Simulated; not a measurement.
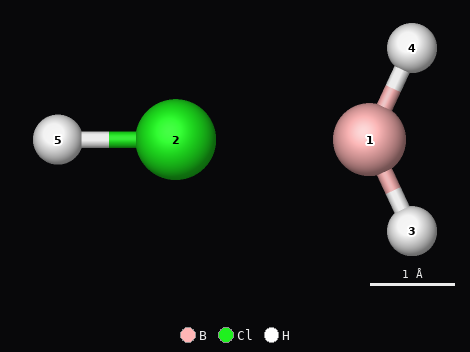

**Figure 1.** The structure as given in the input (ball-and-stick view, seen at a tilt; atoms are numbered from 1 in the order of the input). Bond lengths as drawn: B–H 1.21 Å and Cl–H 1.41 Å.

**Run report: BH$_{3}$Cl, molecular dynamics (part 1 of 3)**

BH$_{3}$Cl, multiplicity 2, computed with UKS PBE-D4/def2-SVP.

It belongs to a series of runs on one base structure; here: dynamics from the highest image of the converged band. Figures and captions count atoms from 1; the log counts them from 0 in places.

Input
```yaml
crystal:
  periodic: [false, false, false]
  atoms:
    - { symbol: B, position_ang: [1.0e-06, 8.0e-06, -0.068289] }
    - { symbol: Cl, position_ang: [1.0e-06, 7.0e-06, 2.256525] }
    - { symbol: H, position_ang: [1.098229, -4.0e-06, -0.578616] }
    - { symbol: H, position_ang: [-1.098229, -4.0e-06, -0.578613] }
    - { symbol: H, position_ang: [-1.0e-06, -6.0e-06, 3.668992] }
magnetization:
  spin_polarized: true
  initial_magnetization: 1
basis:
  gaussian: { orbitals: def2-SVP }
hamiltonian:
  xc: pbe
  dispersion: d4
md:
  timestep: 0.5
  n_steps: 200
  ensemble: nve
  temperature: 300.0
  initial_velocities: maxwell_boltzmann
  seed: 2394
```

Hardware: 1 thread of Arm Neoverse V1, 24 GiB of memory available, shared host.

Run as:
```bash
dft run input.yaml --threads 1 --pin off --max-ram 2048MiB --backend cpu --events-out ev --progress --plain --runs-dir out
```

The program's output
```
Engine: dft, aarch64-unknown-linux-gnu
Functional definition: PBE
  parameter kappa = 0.804
  parameter beta = 0.06672455060314922
  exchange = pbe_x(kappa = kappa, mu = beta*pi^2/3)
  correlation = pbe_c(beta = beta)
523 factors; their error is unknown
mean field evaluation 1: about -13232.2858 eV, gradient 9.8e0 eV
mean field evaluation 2: about -13231.8756 eV, gradient 1.2e1 eV
mean field evaluation 4: about -13233.1789 eV, gradient 5.8e-1 eV
mean field evaluation 8: about -13233.1813 eV, gradient 1.2e-2 eV
mean field evaluation 16: about -13233.1607 eV, gradient 4.8e-5 eV
mean field evaluation 32: about -13233.0176 eV, gradient 1.4e0 eV
mean field -13233.16069798 eV, -486.3096858923 hartree, gradient 2.5e-5 eV, S^2 0.756370; 3 other end points of the search recorded, 0 dependent functions left out
the calculation of the forces begins
reference -13233.16073051 eV, -486.3096870877 hartree; 13, 12 occupied and 34, 35 virtual orbitals, 523 factors
md step     0: t =     0.00 fs  T =   300.0 K  F+E_penalty+E_count = -13233.21190962 eV  E_kin = 0.116334 eV  conserved = -13233.09557562 eV  (106 SCF iters)
these checks for a lower state are left out or cut short: starts, cluster_reference, orbital_swaps, neighbouring_geometries, increment
523 factors; their error is unknown
mean field -13233.15862336 eV, -486.3096096513 hartree, gradient 1.6e-5 eV, S^2 0.756102; 0 other end points of the search recorded, 0 dependent functions left out
the calculation of the forces begins
reference -13233.15865577 eV, -486.3096108424 hartree; 13, 12 occupied and 34, 35 virtual orbitals, 523 factors
md step     1: t =     0.50 fs  T =   294.8 K  F+E_penalty+E_count = -13233.20989349 eV  E_kin = 0.114325 eV  conserved = -13233.09556822 eV  (32 SCF iters)
[... from here on the SCF iterations and repeated set-up lines of each step are left out, up to the last step ...]
md step     2: t =     1.00 fs  T =   280.6 K  F+E_penalty+E_count = -13233.20432951 eV  E_kin = 0.108806 eV  conserved = -13233.09552372 eV  (32 SCF iters)
md step     3: t =     1.50 fs  T =   259.2 K  F+E_penalty+E_count = -13233.19596581 eV  E_kin = 0.100519 eV  conserved = -13233.09544704 eV  (32 SCF iters)
md step     4: t =     2.00 fs  T =   233.9 K  F+E_penalty+E_count = -13233.18604703 eV  E_kin = 0.090698 eV  conserved = -13233.09534949 eV  (32 SCF iters)
md step     5: t =     2.50 fs  T =   208.6 K  F+E_penalty+E_count = -13233.17613289 eV  E_kin = 0.080885 eV  conserved = -13233.09524750 eV  (32 SCF iters)
md step     6: t =     3.00 fs  T =   187.4 K  F+E_penalty+E_count = -13233.16783694 eV  E_kin = 0.072676 eV  conserved = -13233.09516055 eV  (32 SCF iters)
md step     7: t =     3.50 fs  T =   173.9 K  F+E_penalty+E_count = -13233.16252305 eV  E_kin = 0.067416 eV  conserved = -13233.09510701 eV  (32 SCF iters)
md step     8: t =     4.00 fs  T =   170.0 K  F+E_penalty+E_count = -13233.16102455 eV  E_kin = 0.065926 eV  conserved = -13233.09509893 eV  (32 SCF iters)
md step     9: t =     4.50 fs  T =   176.2 K  F+E_penalty+E_count = -13233.16346301 eV  E_kin = 0.068325 eV  conserved = -13233.09513771 eV  (32 SCF iters)
md step    10: t =     5.00 fs  T =   190.9 K  F+E_penalty+E_count = -13233.16922730 eV  E_kin = 0.074014 eV  conserved = -13233.09521360 eV  (32 SCF iters)
md step    11: t =     5.50 fs  T =   211.0 K  F+E_penalty+E_count = -13233.17712620 eV  E_kin = 0.081818 eV  conserved = -13233.09530795 eV  (32 SCF iters)
md step    12: t =     6.00 fs  T =   232.8 K  F+E_penalty+E_count = -13233.18567469 eV  E_kin = 0.090276 eV  conserved = -13233.09539873 eV  (32 SCF iters)
md step    13: t =     6.50 fs  T =   252.6 K  F+E_penalty+E_count = -13233.19343303 eV  E_kin = 0.097967 eV  conserved = -13233.09546636 eV  (32 SCF iters)
md step    14: t =     7.00 fs  T =   267.7 K  F+E_penalty+E_count = -13233.19931004 eV  E_kin = 0.103812 eV  conserved = -13233.09549841 eV  (33 SCF iters)
md step    15: t =     7.50 fs  T =   276.6 K  F+E_penalty+E_count = -13233.20275922 eV  E_kin = 0.107268 eV  conserved = -13233.09549164 eV  (33 SCF iters)
md step    16: t =     8.00 fs  T =   279.5 K  F+E_penalty+E_count = -13233.20383197 eV  E_kin = 0.108380 eV  conserved = -13233.09545220 eV  (32 SCF iters)
md step    17: t =     8.50 fs  T =   277.7 K  F+E_penalty+E_count = -13233.20308545 eV  E_kin = 0.107692 eV  conserved = -13233.09539343 eV  (30 SCF iters)
md step    18: t =     9.00 fs  T =   273.5 K  F+E_penalty+E_count = -13233.20137728 eV  E_kin = 0.106045 eV  conserved = -13233.09533268 eV  (31 SCF iters)
md step    19: t =     9.50 fs  T =   269.0 K  F+E_penalty+E_count = -13233.19960392 eV  E_kin = 0.104318 eV  conserved = -13233.09528548 eV  (30 SCF iters)
md step    20: t =    10.00 fs  T =   266.1 K  F+E_penalty+E_count = -13233.19846040 eV  E_kin = 0.103199 eV  conserved = -13233.09526166 eV  (30 SCF iters)
md step    21: t =    10.50 fs  T =   265.7 K  F+E_penalty+E_count = -13233.19828935 eV  E_kin = 0.103027 eV  conserved = -13233.09526254 eV  (28 SCF iters)
md step    22: t =    11.00 fs  T =   267.6 K  F+E_penalty+E_count = -13233.19906031 eV  E_kin = 0.103779 eV  conserved = -13233.09528109 eV  (28 SCF iters)
md step    23: t =    11.50 fs  T =   271.2 K  F+E_penalty+E_count = -13233.20047347 eV  E_kin = 0.105168 eV  conserved = -13233.09530559 eV  (28 SCF iters)
md step    24: t =    12.00 fs  T =   275.4 K  F+E_penalty+E_count = -13233.20213773 eV  E_kin = 0.106813 eV  conserved = -13233.09532452 eV  (27 SCF iters)
md step    25: t =    12.50 fs  T =   279.6 K  F+E_penalty+E_count = -13233.20375208 eV  E_kin = 0.108422 eV  conserved = -13233.09532964 eV  (27 SCF iters)
md step    26: t =    13.00 fs  T =   283.4 K  F+E_penalty+E_count = -13233.20523256 eV  E_kin = 0.109914 eV  conserved = -13233.09531849 eV  (27 SCF iters)
md step    27: t =    13.50 fs  T =   287.4 K  F+E_penalty+E_count = -13233.20675244 eV  E_kin = 0.111459 eV  conserved = -13233.09529388 eV  (27 SCF iters)
md step    28: t =    14.00 fs  T =   292.5 K  F+E_penalty+E_count = -13233.20870040 eV  E_kin = 0.113438 eV  conserved = -13233.09526205 eV  (27 SCF iters)
md step    29: t =    14.50 fs  T =   300.1 K  F+E_penalty+E_count = -13233.21158418 eV  E_kin = 0.116354 eV  conserved = -13233.09523028 eV  (27 SCF iters)
md step    30: t =    15.00 fs  T =   311.3 K  F+E_penalty+E_count = -13233.21591562 eV  E_kin = 0.120711 eV  conserved = -13233.09520498 eV  (26 SCF iters)
md step    31: t =    15.50 fs  T =   327.3 K  F+E_penalty+E_count = -13233.22210797 eV  E_kin = 0.126917 eV  conserved = -13233.09519048 eV  (26 SCF iters)
md step    32: t =    16.00 fs  T =   348.7 K  F+E_penalty+E_count = -13233.23040484 eV  E_kin = 0.135216 eV  conserved = -13233.09518869 eV  (26 SCF iters)
md step    33: t =    16.50 fs  T =   375.6 K  F+E_penalty+E_count = -13233.24084801 eV  E_kin = 0.145649 eV  conserved = -13233.09519929 eV  (26 SCF iters, 3 dispersion substeps)
md step    34: t =    17.00 fs  T =   407.6 K  F+E_penalty+E_count = -13233.25328227 eV  E_kin = 0.158062 eV  conserved = -13233.09522008 eV  (27 SCF iters, 3 dispersion substeps)
md step    35: t =    17.50 fs  T =   443.9 K  F+E_penalty+E_count = -13233.26739125 eV  E_kin = 0.172144 eV  conserved = -13233.09524725 eV  (27 SCF iters, 3 dispersion substeps)
md step    36: t =    18.00 fs  T =   483.5 K  F+E_penalty+E_count = -13233.28275726 eV  E_kin = 0.187481 eV  conserved = -13233.09527612 eV  (27 SCF iters, 3 dispersion substeps)
md step    37: t =    18.50 fs  T =   525.1 K  F+E_penalty+E_count = -13233.29893644 eV  E_kin = 0.203635 eV  conserved = -13233.09530160 eV  (27 SCF iters, 3 dispersion substeps)
md step    38: t =    19.00 fs  T =   567.9 K  F+E_penalty+E_count = -13233.31553981 eV  E_kin = 0.220221 eV  conserved = -13233.09531899 eV  (27 SCF iters, 3 dispersion substeps)
md step    39: t =    19.50 fs  T =   611.1 K  F+E_penalty+E_count = -13233.33230732 eV  E_kin = 0.236982 eV  conserved = -13233.09532514 eV  (27 SCF iters, 3 dispersion substeps)
md step    40: t =    20.00 fs  T =   654.6 K  F+E_penalty+E_count = -13233.34915728 eV  E_kin = 0.253838 eV  conserved = -13233.09531942 eV  (27 SCF iters, 3 dispersion substeps)
md step    41: t =    20.50 fs  T =   698.6 K  F+E_penalty+E_count = -13233.36619476 eV  E_kin = 0.270890 eV  conserved = -13233.09530465 eV  (27 SCF iters, 3 dispersion substeps)
md step    42: t =    21.00 fs  T =   743.7 K  F+E_penalty+E_count = -13233.38366647 eV  E_kin = 0.288380 eV  conserved = -13233.09528654 eV  (27 SCF iters, 3 dispersion substeps)
md step    43: t =    21.50 fs  T =   790.6 K  F+E_penalty+E_count = -13233.40186820 eV  E_kin = 0.306595 eV  conserved = -13233.09527286 eV  (27 SCF iters, 3 dispersion substeps)
md step    44: t =    22.00 fs  T =   840.1 K  F+E_penalty+E_count = -13233.42102618 eV  E_kin = 0.325756 eV  conserved = -13233.09527034 eV  (27 SCF iters, 3 dispersion substeps)
md step    45: t =    22.50 fs  T =   892.0 K  F+E_penalty+E_count = -13233.44119454 eV  E_kin = 0.345913 eV  conserved = -13233.09528143 eV  (27 SCF iters, 3 dispersion substeps)
md step    46: t =    23.00 fs  T =   946.2 K  F+E_penalty+E_count = -13233.46221357 eV  E_kin = 0.366910 eV  conserved = -13233.09530352 eV  (27 SCF iters, 3 dispersion substeps)
md step    47: t =    23.50 fs  T =  1001.7 K  F+E_penalty+E_count = -13233.48375164 eV  E_kin = 0.388423 eV  conserved = -13233.09532823 eV  (27 SCF iters, 3 dispersion substeps)
md step    48: t =    24.00 fs  T =  1057.5 K  F+E_penalty+E_count = -13233.50542847 eV  E_kin = 0.410083 eV  conserved = -13233.09534512 eV  (27 SCF iters, 3 dispersion substeps)
md step    49: t =    24.50 fs  T =  1113.1 K  F+E_penalty+E_count = -13233.52697450 eV  E_kin = 0.431629 eV  conserved = -13233.09534532 eV  (27 SCF iters, 3 dispersion substeps)
md step    50: t =    25.00 fs  T =  1168.3 K  F+E_penalty+E_count = -13233.54836677 eV  E_kin = 0.453041 eV  conserved = -13233.09532533 eV  (27 SCF iters, 3 dispersion substeps)
md step    51: t =    25.50 fs  T =  1223.9 K  F+E_penalty+E_count = -13233.56988443 eV  E_kin = 0.474595 eV  conserved = -13233.09528930 eV  (26 SCF iters, 3 dispersion substeps)
md step    52: t =    26.00 fs  T =  1281.1 K  F+E_penalty+E_count = -13233.59205189 eV  E_kin = 0.496804 eV  conserved = -13233.09524834 eV  (26 SCF iters, 3 dispersion substeps)
md step    53: t =    26.50 fs  T =  1341.6 K  F+E_penalty+E_count = -13233.61547931 eV  E_kin = 0.520262 eV  conserved = -13233.09521732 eV  (26 SCF iters, 3 dispersion substeps)
md step    54: t =    27.00 fs  T =  1406.6 K  F+E_penalty+E_count = -13233.64064751 eV  E_kin = 0.545437 eV  conserved = -13233.09521018 eV  (26 SCF iters, 3 dispersion substeps)
md step    55: t =    27.50 fs  T =  1476.3 K  F+E_penalty+E_count = -13233.66770592 eV  E_kin = 0.572470 eV  conserved = -13233.09523543 eV  (26 SCF iters, 3 dispersion substeps)
md step    56: t =    28.00 fs  T =  1550.0 K  F+E_penalty+E_count = -13233.69634953 eV  E_kin = 0.601056 eV  conserved = -13233.09529341 eV  (25 SCF iters, 3 dispersion substeps)
md step    57: t =    28.50 fs  T =  1625.8 K  F+E_penalty+E_count = -13233.72581364 eV  E_kin = 0.630437 eV  conserved = -13233.09537651 eV  (25 SCF iters, 3 dispersion substeps)
md step    58: t =    29.00 fs  T =  1700.7 K  F+E_penalty+E_count = -13233.75498374 eV  E_kin = 0.659512 eV  conserved = -13233.09547174 eV  (25 SCF iters, 3 dispersion substeps)
md step    59: t =    29.50 fs  T =  1771.7 K  F+E_penalty+E_count = -13233.78258208 eV  E_kin = 0.687017 eV  conserved = -13233.09556476 eV  (25 SCF iters, 3 dispersion substeps)
md step    60: t =    30.00 fs  T =  1835.4 K  F+E_penalty+E_count = -13233.80737398 eV  E_kin = 0.711731 eV  conserved = -13233.09564337 eV  (25 SCF iters, 3 dispersion substeps)
md step    61: t =    30.50 fs  T =  1889.3 K  F+E_penalty+E_count = -13233.82834334 eV  E_kin = 0.732644 eV  conserved = -13233.09569942 eV  (27 SCF iters, 3 dispersion substeps)
md step    62: t =    31.00 fs  T =  1931.7 K  F+E_penalty+E_count = -13233.84480860 eV  E_kin = 0.749079 eV  conserved = -13233.09572912 eV  (26 SCF iters, 3 dispersion substeps)
md step    63: t =    31.50 fs  T =  1961.8 K  F+E_penalty+E_count = -13233.85647421 eV  E_kin = 0.760742 eV  conserved = -13233.09573264 eV  (27 SCF iters, 3 dispersion substeps)
md step    64: t =    32.00 fs  T =  1979.8 K  F+E_penalty+E_count = -13233.86342497 eV  E_kin = 0.767712 eV  conserved = -13233.09571331 eV  (27 SCF iters, 3 dispersion substeps)
md step    65: t =    32.50 fs  T =  1986.7 K  F+E_penalty+E_count = -13233.86607679 eV  E_kin = 0.770401 eV  conserved = -13233.09567627 eV  (27 SCF iters, 3 dispersion substeps)
md step    66: t =    33.00 fs  T =  1984.3 K  F+E_penalty+E_count = -13233.86509535 eV  E_kin = 0.769467 eV  conserved = -13233.09562824 eV  (27 SCF iters, 3 dispersion substeps)
md step    67: t =    33.50 fs  T =  1974.6 K  F+E_penalty+E_count = -13233.86128760 eV  E_kin = 0.765710 eV  conserved = -13233.09557781 eV  (28 SCF iters, 3 dispersion substeps)
md step    68: t =    34.00 fs  T =  1959.7 K  F+E_penalty+E_count = -13233.85547163 eV  E_kin = 0.759938 eV  conserved = -13233.09553376 eV  (28 SCF iters, 3 dispersion substeps)
md step    69: t =    34.50 fs  T =  1941.4 K  F+E_penalty+E_count = -13233.84834419 eV  E_kin = 0.752841 eV  conserved = -13233.09550283 eV  (28 SCF iters, 3 dispersion substeps)
md step    70: t =    35.00 fs  T =  1920.9 K  F+E_penalty+E_count = -13233.84037621 eV  E_kin = 0.744887 eV  conserved = -13233.09548940 eV  (28 SCF iters, 3 dispersion substeps)
md step    71: t =    35.50 fs  T =  1898.7 K  F+E_penalty+E_count = -13233.83176145 eV  E_kin = 0.736270 eV  conserved = -13233.09549155 eV  (27 SCF iters, 3 dispersion substeps)
md step    72: t =    36.00 fs  T =  1874.6 K  F+E_penalty+E_count = -13233.82244854 eV  E_kin = 0.726946 eV  conserved = -13233.09550255 eV  (29 SCF iters, 3 dispersion substeps)
md step    73: t =    36.50 fs  T =  1848.3 K  F+E_penalty+E_count = -13233.81224929 eV  E_kin = 0.716737 eV  conserved = -13233.09551255 eV  (27 SCF iters, 3 dispersion substeps)
md step    74: t =    37.00 fs  T =  1819.3 K  F+E_penalty+E_count = -13233.80099400 eV  E_kin = 0.705482 eV  conserved = -13233.09551196 eV  (27 SCF iters, 3 dispersion substeps)
md step    75: t =    37.50 fs  T =  1787.6 K  F+E_penalty+E_count = -13233.78868094 eV  E_kin = 0.693186 eV  conserved = -13233.09549481 eV  (28 SCF iters, 3 dispersion substeps)
md step    76: t =    38.00 fs  T =  1753.8 K  F+E_penalty+E_count = -13233.77556777 eV  E_kin = 0.680107 eV  conserved = -13233.09546099 eV  (27 SCF iters, 3 dispersion substeps)
md step    77: t =    38.50 fs  T =  1719.4 K  F+E_penalty+E_count = -13233.76217264 eV  E_kin = 0.666757 eV  conserved = -13233.09541612 eV  (28 SCF iters, 3 dispersion substeps)
md step    78: t =    39.00 fs  T =  1686.1 K  F+E_penalty+E_count = -13233.74918593 eV  E_kin = 0.653817 eV  conserved = -13233.09536937 eV  (27 SCF iters, 3 dispersion substeps)
md step    79: t =    39.50 fs  T =  1655.6 K  F+E_penalty+E_count = -13233.73732768 eV  E_kin = 0.641998 eV  conserved = -13233.09532992 eV  (27 SCF iters, 3 dispersion substeps)
md step    80: t =    40.00 fs  T =  1629.5 K  F+E_penalty+E_count = -13233.72720468 eV  E_kin = 0.631901 eV  conserved = -13233.09530368 eV  (26 SCF iters, 3 dispersion substeps)
md step    81: t =    40.50 fs  T =  1609.0 K  F+E_penalty+E_count = -13233.71921880 eV  E_kin = 0.623927 eV  conserved = -13233.09529137 eV  (26 SCF iters, 3 dispersion substeps)
md step    82: t =    41.00 fs  T =  1594.4 K  F+E_penalty+E_count = -13233.71355597 eV  E_kin = 0.618267 eV  conserved = -13233.09528891 eV  (27 SCF iters, 3 dispersion substeps)
md step    83: t =    41.50 fs  T =  1585.9 K  F+E_penalty+E_count = -13233.71025280 eV  E_kin = 0.614964 eV  conserved = -13233.09528878 eV  (27 SCF iters, 3 dispersion substeps)
md step    84: t =    42.00 fs  T =  1583.4 K  F+E_penalty+E_count = -13233.70931324 eV  E_kin = 0.614030 eV  conserved = -13233.09528345 eV  (27 SCF iters, 3 dispersion substeps)
md step    85: t =    42.50 fs  T =  1587.4 K  F+E_penalty+E_count = -13233.71083134 eV  E_kin = 0.615563 eV  conserved = -13233.09526820 eV  (28 SCF iters, 3 dispersion substeps)
md step    86: t =    43.00 fs  T =  1598.4 K  F+E_penalty+E_count = -13233.71508049 eV  E_kin = 0.619839 eV  conserved = -13233.09524154 eV  (26 SCF iters, 3 dispersion substeps)
md step    87: t =    43.50 fs  T =  1617.8 K  F+E_penalty+E_count = -13233.72254329 eV  E_kin = 0.627336 eV  conserved = -13233.09520749 eV  (27 SCF iters, 3 dispersion substeps)
md step    88: t =    44.00 fs  T =  1647.0 K  F+E_penalty+E_count = -13233.73385116 eV  E_kin = 0.638675 eV  conserved = -13233.09517571 eV  (30 SCF iters, 3 dispersion substeps)
md step    89: t =    44.50 fs  T =  1687.7 K  F+E_penalty+E_count = -13233.74961327 eV  E_kin = 0.654452 eV  conserved = -13233.09516161 eV  (30 SCF iters, 3 dispersion substeps)
md step    90: t =    45.00 fs  T =  1740.6 K  F+E_penalty+E_count = -13233.77015441 eV  E_kin = 0.674971 eV  conserved = -13233.09518309 eV  (30 SCF iters, 3 dispersion substeps)
```

Run time: the PBE-D4/def2-SVP dynamics run behind this (5 atoms in its input) took 4 min (wall time) on one thread of Arm Neoverse V1. The machine was shared, so the time is rough. The program was a development build.
